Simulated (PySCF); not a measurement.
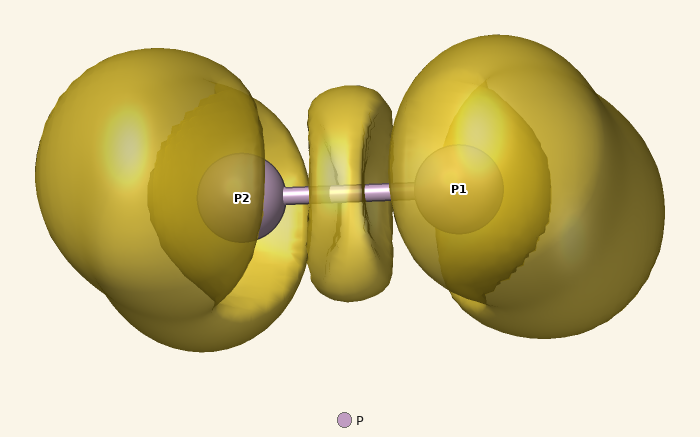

The picture shows: P2 (charge −1, doublet). Isosurface of the ELF at 0.75 (yellow), seen from one side. Core shells and regions of very low density are left out.

All numbers below come from PySCF 2.14.0, PBE0/def2-TZVPPD, non-relativistic Hamiltonian with scalar-relativistic core potentials where named, at a bond length of 1.968 Å.

**What do the ELF domains correspond to?**

The surface consists of one region between bonded P–P atoms (shared pairs) and two lobes on P, pointing away from the bonds (non-bonding electrons).

Values along some short contacts:
P–P (1.97 Å): the ELF peaks at about 0.85 between the atoms, as expected for a covalent bond.
